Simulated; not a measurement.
## GaPH₆O₃: molecular dynamics (part 1 of 3)

System: GaPH₆O₃.
Method: RKS PBE0/def2-SVP.

It belongs to a series of runs on one base structure; here: dynamics from the highest image of the converged band.

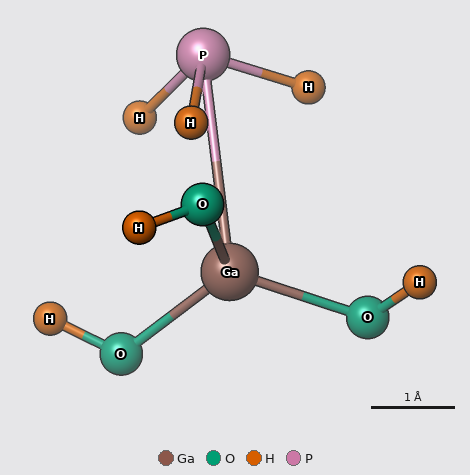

The input geometry (ball-and-stick view, seen at a tilt). Sticks mark near contacts. Bond lengths as drawn: Ga–O 1.78 to 1.92 Å, Ga–P 2.71 Å, H–O 0.96 to 0.97 Å and H–P 1.43 to 1.68 Å.

### Summary

```json
{"quantity": "outcome", "value": "finished"}
{"quantity": "mean temperature over the second half", "value": "664 K"}
{"quantity": "trajectory", "value": "200 steps, 100 fs"}
{"quantity": "ensemble", "value": "nve"}
{"quantity": "temperature in the input", "value": "100.0 K"}
{"quantity": "time step", "value": "0.5 fs"}
{"quantity": "potential energy (last step)", "value": "−67875.8246 eV"}
{"quantity": "mean-field energy (last step)", "value": "−67875.8246 eV"}
{"quantity": "largest force (length of the vector) (last step)", "value": "1.875 eV/Å"}
{"quantity": "hardware", "value": "4 threads of Arm Neoverse N1, 16 GiB of memory available, shared host"}
{"quantity": "wall time", "value": "11 min (CPU time 41 min)"}
{"quantity": "peak memory", "value": "0.34 GiB"}
```

### Notes

So short a trajectory is not equilibrated.

### Input
```yaml
crystal:
  periodic: [false, false, false]
  atoms:
    - { symbol: Ga, position_ang: [-0.198631, -0.552261, 0.410432] }
    - { symbol: O, position_ang: [1.139611, -0.841714, -0.932184] }
    - { symbol: O, position_ang: [0.369746, -0.384174, 2.089914] }
    - { symbol: O, position_ang: [-1.723645, -1.421757, 0.134439] }
    - { symbol: H, position_ang: [0.815173, 0.423842, -1.082285] }
    - { symbol: P, position_ang: [-0.106709, 1.816516, -0.91289] }
    - { symbol: H, position_ang: [2.04134, -1.066931, -0.663959] }
    - { symbol: H, position_ang: [1.070672, 0.260676, 2.220412] }
    - { symbol: H, position_ang: [-1.844765, -1.693034, -0.780908] }
    - { symbol: H, position_ang: [-1.456105, 1.357747, -0.969058] }
    - { symbol: H, position_ang: [-0.106787, 2.101192, 0.486085] }
basis:
  gaussian: { orbitals: def2-SVP }
hamiltonian:
  xc: pbe0
md:
  timestep: 0.5
  n_steps: 200
  ensemble: nve
  temperature: 100.0
  initial_velocities: maxwell_boltzmann
  seed: 6851
```

Run as:
```bash
dft run input.yaml --threads 4 --pin off --max-ram 5120MiB --backend cpu --events-out ev --progress --plain --runs-dir out
```

### Log
```
Engine: dft, aarch64-unknown-linux-gnu
Functional definition: PBE0
  parameter a = 0.25
  parameter kappa = 0.804
  parameter beta = 0.06672455060314922
  exchange = (1 - a)*pbe_x(kappa = kappa, mu = beta*pi^2/3) + a*exact_x
  correlation = pbe_c(beta = beta)
1256 factors; integrals over basis functions are off by at most 3.3e-4 eV
mean field evaluation 1: about -67863.3287 eV, gradient 8.3e1 eV
mean field evaluation 2: about -67834.7954 eV, gradient 1.5e2 eV
mean field evaluation 4: about -67875.1573 eV, gradient 7.6e0 eV
mean field evaluation 8: about -67875.2632 eV, gradient 3.4e-1 eV
mean field evaluation 16: about -67875.2635 eV, gradient 5.6e-5 eV
mean field -67875.26349435 eV, -2494.3699259115 hartree, gradient 5.6e-5 eV, S^2 0.000000; 0 other end points of the search recorded, 0 dependent functions left out
the calculation of the forces begins
reference -67875.26352331 eV, -2494.3699269756 hartree; 38, 38 occupied and 84, 84 virtual orbitals, 1256 factors
md step     0: t =     0.00 fs  T =   100.0 K  F+E_penalty+E_count = -67875.26349435 eV  E_kin = 0.116334 eV  conserved = -67875.14716035 eV  (27 SCF iters)
these checks for a lower state are left out or cut short: starts, cluster_reference, orbital_swaps, neighbouring_geometries, increment
1256 factors; integrals over basis functions are off by at most 3.3e-4 eV
mean field -67875.26018716 eV, -2494.3698043745 hartree, gradient 5.7e-5 eV, S^2 0.000000; 0 other end points of the search recorded, 0 dependent functions left out
the calculation of the forces begins
reference -67875.26021612 eV, -2494.3698054387 hartree; 38, 38 occupied and 84, 84 virtual orbitals, 1256 factors
md step     1: t =     0.50 fs  T =    97.3 K  F+E_penalty+E_count = -67875.26018716 eV  E_kin = 0.113140 eV  conserved = -67875.14704675 eV  (26 SCF iters)
[... from here on the SCF iterations and repeated set-up lines of each step are left out, up to the last step ...]
md step     2: t =     1.00 fs  T =    90.2 K  F+E_penalty+E_count = -67875.25179730 eV  E_kin = 0.104985 eV  conserved = -67875.14681264 eV  (26 SCF iters)
md step     3: t =     1.50 fs  T =    81.9 K  F+E_penalty+E_count = -67875.24190415 eV  E_kin = 0.095334 eV  conserved = -67875.14657035 eV  (26 SCF iters)
md step     4: t =     2.00 fs  T =    75.5 K  F+E_penalty+E_count = -67875.23426502 eV  E_kin = 0.087845 eV  conserved = -67875.14641971 eV  (26 SCF iters)
md step     5: t =     2.50 fs  T =    72.9 K  F+E_penalty+E_count = -67875.23123420 eV  E_kin = 0.084819 eV  conserved = -67875.14641497 eV  (26 SCF iters)
md step     6: t =     3.00 fs  T =    74.2 K  F+E_penalty+E_count = -67875.23289506 eV  E_kin = 0.086344 eV  conserved = -67875.14655081 eV  (26 SCF iters)
md step     7: t =     3.50 fs  T =    77.7 K  F+E_penalty+E_count = -67875.23714400 eV  E_kin = 0.090379 eV  conserved = -67875.14676541 eV  (26 SCF iters)
md step     8: t =     4.00 fs  T =    80.6 K  F+E_penalty+E_count = -67875.24067775 eV  E_kin = 0.093719 eV  conserved = -67875.14695893 eV  (26 SCF iters)
md step     9: t =     4.50 fs  T =    80.4 K  F+E_penalty+E_count = -67875.24057047 eV  E_kin = 0.093542 eV  conserved = -67875.14702862 eV  (26 SCF iters)
md step    10: t =     5.00 fs  T =    76.5 K  F+E_penalty+E_count = -67875.23585785 eV  E_kin = 0.088938 eV  conserved = -67875.14692005 eV  (26 SCF iters)
md step    11: t =     5.50 fs  T =    70.2 K  F+E_penalty+E_count = -67875.22832045 eV  E_kin = 0.081644 eV  conserved = -67875.14667617 eV  (26 SCF iters)
md step    12: t =     6.00 fs  T =    64.7 K  F+E_penalty+E_count = -67875.22175510 eV  E_kin = 0.075316 eV  conserved = -67875.14643872 eV  (26 SCF iters)
md step    13: t =     6.50 fs  T =    63.1 K  F+E_penalty+E_count = -67875.21979952 eV  E_kin = 0.073437 eV  conserved = -67875.14636290 eV  (27 SCF iters)
md step    14: t =     7.00 fs  T =    66.3 K  F+E_penalty+E_count = -67875.22360368 eV  E_kin = 0.077105 eV  conserved = -67875.14649821 eV  (26 SCF iters)
md step    15: t =     7.50 fs  T =    72.5 K  F+E_penalty+E_count = -67875.23110036 eV  E_kin = 0.084355 eV  conserved = -67875.14674503 eV  (26 SCF iters)
md step    16: t =     8.00 fs  T =    78.7 K  F+E_penalty+E_count = -67875.23848877 eV  E_kin = 0.091553 eV  conserved = -67875.14693566 eV  (26 SCF iters)
md step    17: t =     8.50 fs  T =    82.4 K  F+E_penalty+E_count = -67875.24276339 eV  E_kin = 0.095807 eV  conserved = -67875.14695643 eV  (26 SCF iters)
md step    18: t =     9.00 fs  T =    83.1 K  F+E_penalty+E_count = -67875.24350445 eV  E_kin = 0.096704 eV  conserved = -67875.14680025 eV  (26 SCF iters)
md step    19: t =     9.50 fs  T =    83.0 K  F+E_penalty+E_count = -67875.24304632 eV  E_kin = 0.096500 eV  conserved = -67875.14654672 eV  (26 SCF iters)
md step    20: t =    10.00 fs  T =    85.1 K  F+E_penalty+E_count = -67875.24529094 eV  E_kin = 0.098985 eV  conserved = -67875.14630618 eV  (28 SCF iters)
md step    21: t =    10.50 fs  T =    92.7 K  F+E_penalty+E_count = -67875.25398876 eV  E_kin = 0.107816 eV  conserved = -67875.14617307 eV  (26 SCF iters)
md step    22: t =    11.00 fs  T =   107.5 K  F+E_penalty+E_count = -67875.27124347 eV  E_kin = 0.125047 eV  conserved = -67875.14619689 eV  (26 SCF iters)
md step    23: t =    11.50 fs  T =   129.2 K  F+E_penalty+E_count = -67875.29673065 eV  E_kin = 0.150360 eV  conserved = -67875.14637031 eV  (26 SCF iters)
md step    24: t =    12.00 fs  T =   155.8 K  F+E_penalty+E_count = -67875.32783344 eV  E_kin = 0.181199 eV  conserved = -67875.14663431 eV  (26 SCF iters)
md step    25: t =    12.50 fs  T =   183.7 K  F+E_penalty+E_count = -67875.36061436 eV  E_kin = 0.213714 eV  conserved = -67875.14690002 eV  (26 SCF iters)
md step    26: t =    13.00 fs  T =   209.9 K  F+E_penalty+E_count = -67875.39125837 eV  E_kin = 0.244171 eV  conserved = -67875.14708784 eV  (24 SCF iters)
md step    27: t =    13.50 fs  T =   232.2 K  F+E_penalty+E_count = -67875.41735331 eV  E_kin = 0.270178 eV  conserved = -67875.14717565 eV  (25 SCF iters)
md step    28: t =    14.00 fs  T =   250.2 K  F+E_penalty+E_count = -67875.43825536 eV  E_kin = 0.291028 eV  conserved = -67875.14722693 eV  (25 SCF iters)
md step    29: t =    14.50 fs  T =   263.7 K  F+E_penalty+E_count = -67875.45415424 eV  E_kin = 0.306809 eV  conserved = -67875.14734493 eV  (25 SCF iters)
md step    30: t =    15.00 fs  T =   272.5 K  F+E_penalty+E_count = -67875.46456900 eV  E_kin = 0.317030 eV  conserved = -67875.14753919 eV  (25 SCF iters)
md step    31: t =    15.50 fs  T =   275.6 K  F+E_penalty+E_count = -67875.46818866 eV  E_kin = 0.320565 eV  conserved = -67875.14762408 eV  (25 SCF iters)
md step    32: t =    16.00 fs  T =   273.4 K  F+E_penalty+E_count = -67875.46538198 eV  E_kin = 0.318039 eV  conserved = -67875.14734279 eV  (25 SCF iters)
md step    33: t =    16.50 fs  T =   270.6 K  F+E_penalty+E_count = -67875.46149123 eV  E_kin = 0.314776 eV  conserved = -67875.14671493 eV  (25 SCF iters)
md step    34: t =    17.00 fs  T =   275.0 K  F+E_penalty+E_count = -67875.46617199 eV  E_kin = 0.319969 eV  conserved = -67875.14620293 eV  (25 SCF iters)
md step    35: t =    17.50 fs  T =   292.7 K  F+E_penalty+E_count = -67875.48681217 eV  E_kin = 0.340498 eV  conserved = -67875.14631397 eV  (26 SCF iters)
md step    36: t =    18.00 fs  T =   322.0 K  F+E_penalty+E_count = -67875.52161562 eV  E_kin = 0.374594 eV  conserved = -67875.14702135 eV  (25 SCF iters)
md step    37: t =    18.50 fs  T =   354.4 K  F+E_penalty+E_count = -67875.56004745 eV  E_kin = 0.412245 eV  conserved = -67875.14780281 eV  (25 SCF iters)
md step    38: t =    19.00 fs  T =   379.9 K  F+E_penalty+E_count = -67875.59017435 eV  E_kin = 0.441969 eV  conserved = -67875.14820549 eV  (25 SCF iters)
md step    39: t =    19.50 fs  T =   393.0 K  F+E_penalty+E_count = -67875.60532372 eV  E_kin = 0.457157 eV  conserved = -67875.14816711 eV  (25 SCF iters)
md step    40: t =    20.00 fs  T =   393.3 K  F+E_penalty+E_count = -67875.60538537 eV  E_kin = 0.457513 eV  conserved = -67875.14787191 eV  (25 SCF iters)
md step    41: t =    20.50 fs  T =   384.2 K  F+E_penalty+E_count = -67875.59441957 eV  E_kin = 0.446924 eV  conserved = -67875.14749546 eV  (25 SCF iters)
md step    42: t =    21.00 fs  T =   370.5 K  F+E_penalty+E_count = -67875.57812584 eV  E_kin = 0.431027 eV  conserved = -67875.14709930 eV  (26 SCF iters)
md step    43: t =    21.50 fs  T =   357.7 K  F+E_penalty+E_count = -67875.56282148 eV  E_kin = 0.416150 eV  conserved = -67875.14667115 eV  (28 SCF iters)
md step    44: t =    22.00 fs  T =   351.8 K  F+E_penalty+E_count = -67875.55544130 eV  E_kin = 0.409219 eV  conserved = -67875.14622230 eV  (26 SCF iters)
md step    45: t =    22.50 fs  T =   358.7 K  F+E_penalty+E_count = -67875.56315781 eV  E_kin = 0.417292 eV  conserved = -67875.14586593 eV  (26 SCF iters)
md step    46: t =    23.00 fs  T =   383.1 K  F+E_penalty+E_count = -67875.59151157 eV  E_kin = 0.445698 eV  conserved = -67875.14581385 eV  (25 SCF iters)
md step    47: t =    23.50 fs  T =   425.4 K  F+E_penalty+E_count = -67875.64118805 eV  E_kin = 0.494920 eV  conserved = -67875.14626792 eV  (25 SCF iters)
md step    48: t =    24.00 fs  T =   479.5 K  F+E_penalty+E_count = -67875.70511450 eV  E_kin = 0.557848 eV  conserved = -67875.14726669 eV  (25 SCF iters)
md step    49: t =    24.50 fs  T =   532.6 K  F+E_penalty+E_count = -67875.76818742 eV  E_kin = 0.619610 eV  conserved = -67875.14857711 eV  (25 SCF iters)
md step    50: t =    25.00 fs  T =   568.7 K  F+E_penalty+E_count = -67875.81123605 eV  E_kin = 0.661570 eV  conserved = -67875.14966645 eV  (25 SCF iters)
md step    51: t =    25.50 fs  T =   575.7 K  F+E_penalty+E_count = -67875.81948886 eV  E_kin = 0.669692 eV  conserved = -67875.14979704 eV  (25 SCF iters)
md step    52: t =    26.00 fs  T =   554.5 K  F+E_penalty+E_count = -67875.79353311 eV  E_kin = 0.645065 eV  conserved = -67875.14846837 eV  (25 SCF iters)
md step    53: t =    26.50 fs  T =   523.8 K  F+E_penalty+E_count = -67875.75560452 eV  E_kin = 0.609373 eV  conserved = -67875.14623190 eV  (25 SCF iters)
md step    54: t =    27.00 fs  T =   511.6 K  F+E_penalty+E_count = -67875.74002255 eV  E_kin = 0.595195 eV  conserved = -67875.14482742 eV  (25 SCF iters)
md step    55: t =    27.50 fs  T =   534.8 K  F+E_penalty+E_count = -67875.76771275 eV  E_kin = 0.622178 eV  conserved = -67875.14553523 eV  (26 SCF iters)
md step    56: t =    28.00 fs  T =   585.1 K  F+E_penalty+E_count = -67875.82824075 eV  E_kin = 0.680642 eV  conserved = -67875.14759879 eV  (24 SCF iters)
md step    57: t =    28.50 fs  T =   636.9 K  F+E_penalty+E_count = -67875.89025393 eV  E_kin = 0.740988 eV  conserved = -67875.14926564 eV  (25 SCF iters)
md step    58: t =    29.00 fs  T =   667.9 K  F+E_penalty+E_count = -67875.92671864 eV  E_kin = 0.777041 eV  conserved = -67875.14967813 eV  (25 SCF iters)
md step    59: t =    29.50 fs  T =   670.3 K  F+E_penalty+E_count = -67875.92883660 eV  E_kin = 0.779751 eV  conserved = -67875.14908606 eV  (25 SCF iters)
md step    60: t =    30.00 fs  T =   649.6 K  F+E_penalty+E_count = -67875.90380802 eV  E_kin = 0.755760 eV  conserved = -67875.14804843 eV  (25 SCF iters)
md step    61: t =    30.50 fs  T =   618.8 K  F+E_penalty+E_count = -67875.86683231 eV  E_kin = 0.719870 eV  conserved = -67875.14696210 eV  (25 SCF iters)
md step    62: t =    31.00 fs  T =   591.9 K  F+E_penalty+E_count = -67875.83465850 eV  E_kin = 0.688591 eV  conserved = -67875.14606742 eV  (26 SCF iters)
md step    63: t =    31.50 fs  T =   580.9 K  F+E_penalty+E_count = -67875.82132982 eV  E_kin = 0.675771 eV  conserved = -67875.14555886 eV  (26 SCF iters)
md step    64: t =    32.00 fs  T =   592.5 K  F+E_penalty+E_count = -67875.83483334 eV  E_kin = 0.689241 eV  conserved = -67875.14559237 eV  (26 SCF iters)
md step    65: t =    32.50 fs  T =   626.1 K  F+E_penalty+E_count = -67875.87461102 eV  E_kin = 0.728398 eV  conserved = -67875.14621347 eV  (26 SCF iters)
md step    66: t =    33.00 fs  T =   673.6 K  F+E_penalty+E_count = -67875.93093626 eV  E_kin = 0.783619 eV  conserved = -67875.14731723 eV  (27 SCF iters)
md step    67: t =    33.50 fs  T =   720.5 K  F+E_penalty+E_count = -67875.98677768 eV  E_kin = 0.838131 eV  conserved = -67875.14864629 eV  (25 SCF iters)
md step    68: t =    34.00 fs  T =   750.0 K  F+E_penalty+E_count = -67876.02225019 eV  E_kin = 0.872504 eV  conserved = -67875.14974604 eV  (25 SCF iters)
md step    69: t =    34.50 fs  T =   749.7 K  F+E_penalty+E_count = -67876.02211383 eV  E_kin = 0.872172 eV  conserved = -67875.14994223 eV  (25 SCF iters)
md step    70: t =    35.00 fs  T =   719.7 K  F+E_penalty+E_count = -67875.98595769 eV  E_kin = 0.837277 eV  conserved = -67875.14868031 eV  (25 SCF iters)
md step    71: t =    35.50 fs  T =   678.1 K  F+E_penalty+E_count = -67875.93529912 eV  E_kin = 0.788917 eV  conserved = -67875.14638202 eV  (25 SCF iters)
md step    72: t =    36.00 fs  T =   654.1 K  F+E_penalty+E_count = -67875.90568104 eV  E_kin = 0.760895 eV  conserved = -67875.14478618 eV  (26 SCF iters)
md step    73: t =    36.50 fs  T =   666.7 K  F+E_penalty+E_count = -67875.92098093 eV  E_kin = 0.775612 eV  conserved = -67875.14536898 eV  (26 SCF iters)
md step    74: t =    37.00 fs  T =   709.3 K  F+E_penalty+E_count = -67875.97267804 eV  E_kin = 0.825171 eV  conserved = -67875.14750732 eV  (25 SCF iters)
md step    75: t =    37.50 fs  T =   755.7 K  F+E_penalty+E_count = -67876.02843622 eV  E_kin = 0.879083 eV  conserved = -67875.14935351 eV  (25 SCF iters)
md step    76: t =    38.00 fs  T =   781.1 K  F+E_penalty+E_count = -67876.05862435 eV  E_kin = 0.908740 eV  conserved = -67875.14988428 eV  (25 SCF iters)
md step    77: t =    38.50 fs  T =   776.5 K  F+E_penalty+E_count = -67876.05265436 eV  E_kin = 0.903383 eV  conserved = -67875.14927097 eV  (25 SCF iters)
md step    78: t =    39.00 fs  T =   747.8 K  F+E_penalty+E_count = -67876.01798947 eV  E_kin = 0.869888 eV  conserved = -67875.14810132 eV  (25 SCF iters)
md step    79: t =    39.50 fs  T =   709.0 K  F+E_penalty+E_count = -67875.97173299 eV  E_kin = 0.824856 eV  conserved = -67875.14687707 eV  (25 SCF iters)
md step    80: t =    40.00 fs  T =   676.2 K  F+E_penalty+E_count = -67875.93261127 eV  E_kin = 0.786663 eV  conserved = -67875.14594798 eV  (25 SCF iters)
md step    81: t =    40.50 fs  T =   661.5 K  F+E_penalty+E_count = -67875.91510096 eV  E_kin = 0.769565 eV  conserved = -67875.14553636 eV  (26 SCF iters)
md step    82: t =    41.00 fs  T =   670.4 K  F+E_penalty+E_count = -67875.92567842 eV  E_kin = 0.779959 eV  conserved = -67875.14571967 eV  (26 SCF iters)
md step    83: t =    41.50 fs  T =   700.6 K  F+E_penalty+E_count = -67875.96147451 eV  E_kin = 0.815041 eV  conserved = -67875.14643398 eV  (25 SCF iters)
md step    84: t =    42.00 fs  T =   742.5 K  F+E_penalty+E_count = -67876.01126120 eV  E_kin = 0.863734 eV  conserved = -67875.14752671 eV  (25 SCF iters)
md step    85: t =    42.50 fs  T =   781.6 K  F+E_penalty+E_count = -67876.05808095 eV  E_kin = 0.909318 eV  conserved = -67875.14876247 eV  (26 SCF iters)
md step    86: t =    43.00 fs  T =   802.6 K  F+E_penalty+E_count = -67876.08345094 eV  E_kin = 0.933729 eV  conserved = -67875.14972192 eV  (25 SCF iters)
md step    87: t =    43.50 fs  T =   794.8 K  F+E_penalty+E_count = -67876.07434080 eV  E_kin = 0.924588 eV  conserved = -67875.14975263 eV  (25 SCF iters)
md step    88: t =    44.00 fs  T =   760.4 K  F+E_penalty+E_count = -67876.03292686 eV  E_kin = 0.884577 eV  conserved = -67875.14834942 eV  (27 SCF iters)
md step    89: t =    44.50 fs  T =   719.3 K  F+E_penalty+E_count = -67875.98282320 eV  E_kin = 0.836781 eV  conserved = -67875.14604185 eV  (25 SCF iters)
md step    90: t =    45.00 fs  T =   700.5 K  F+E_penalty+E_count = -67875.95957492 eV  E_kin = 0.814937 eV  conserved = -67875.14463815 eV  (26 SCF iters)
md step    91: t =    45.50 fs  T =   720.8 K  F+E_penalty+E_count = -67875.98404224 eV  E_kin = 0.838527 eV  conserved = -67875.14551481 eV  (26 SCF iters)
md step    92: t =    46.00 fs  T =   769.6 K  F+E_penalty+E_count = -67876.04313071 eV  E_kin = 0.895268 eV  conserved = -67875.14786263 eV  (26 SCF iters)
md step    93: t =    46.50 fs  T =   817.8 K  F+E_penalty+E_count = -67876.10110318 eV  E_kin = 0.951359 eV  conserved = -67875.14974464 eV  (25 SCF iters)
md step    94: t =    47.00 fs  T =   840.2 K  F+E_penalty+E_count = -67876.12758377 eV  E_kin = 0.977425 eV  conserved = -67875.15015836 eV  (25 SCF iters)
md step    95: t =    47.50 fs  T =   828.9 K  F+E_penalty+E_count = -67876.11368056 eV  E_kin = 0.964332 eV  conserved = -67875.14934827 eV  (25 SCF iters)
md step    96: t =    48.00 fs  T =   792.4 K  F+E_penalty+E_count = -67876.06983810 eV  E_kin = 0.921832 eV  conserved = -67875.14800584 eV  (25 SCF iters)
md step    97: t =    48.50 fs  T =   747.0 K  F+E_penalty+E_count = -67876.01579347 eV  E_kin = 0.869065 eV  conserved = -67875.14672874 eV  (26 SCF iters)
md step    98: t =    49.00 fs  T =   709.4 K  F+E_penalty+E_count = -67875.97110918 eV  E_kin = 0.825223 eV  conserved = -67875.14588568 eV  (26 SCF iters)
md step    99: t =    49.50 fs  T =   690.6 K  F+E_penalty+E_count = -67875.94903181 eV  E_kin = 0.803415 eV  conserved = -67875.14561720 eV  (26 SCF iters)
md step   100: t =    50.00 fs  T =   694.6 K  F+E_penalty+E_count = -67875.95394159 eV  E_kin = 0.808051 eV  conserved = -67875.14589026 eV  (26 SCF iters)
md step   101: t =    50.50 fs  T =   717.8 K  F+E_penalty+E_count = -67875.98162828 eV  E_kin = 0.835028 eV  conserved = -67875.14659983 eV  (26 SCF iters)
md step   102: t =    51.00 fs  T =   750.7 K  F+E_penalty+E_count = -67876.02094396 eV  E_kin = 0.873311 eV  conserved = -67875.14763248 eV  (25 SCF iters)
```
